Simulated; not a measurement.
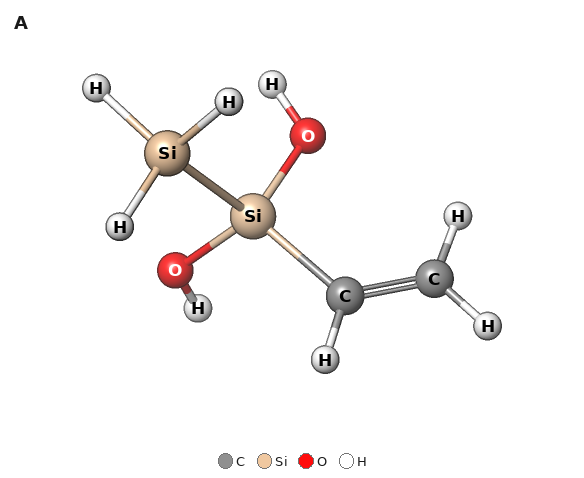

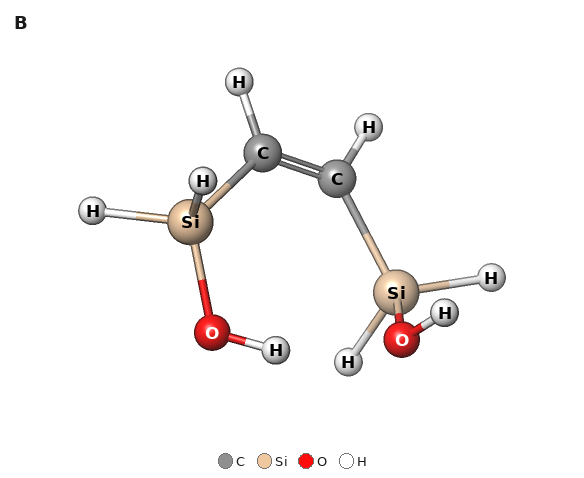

2 stationary structures of one formula. Geometries: PBE0-D4/def2-TZVP. Electronic energies: B2PLYP (frozen core)/def2-TZVPP, without zero-point energy. No frequency run is at hand to confirm each as a minimum. Each is one conformer, not always the lowest.

### How are they related?

They are constitutional isomers of C2H8O2Si2: A `C=C[Si](O)(O)[SiH3]`, B `O[SiH2]/C=C\[SiH2]O`.

### Which structure is the most stable?

A is lowest; B lies 3.2 kcal/mol above it.

Run times: of two timed runs behind this, the shorter took 3.1 s of wall time and the longer 55 s, on one NVIDIA H100 GPU, with 2 threads of AMD EPYC 7R13. Shared hosts and GPUs; development build.
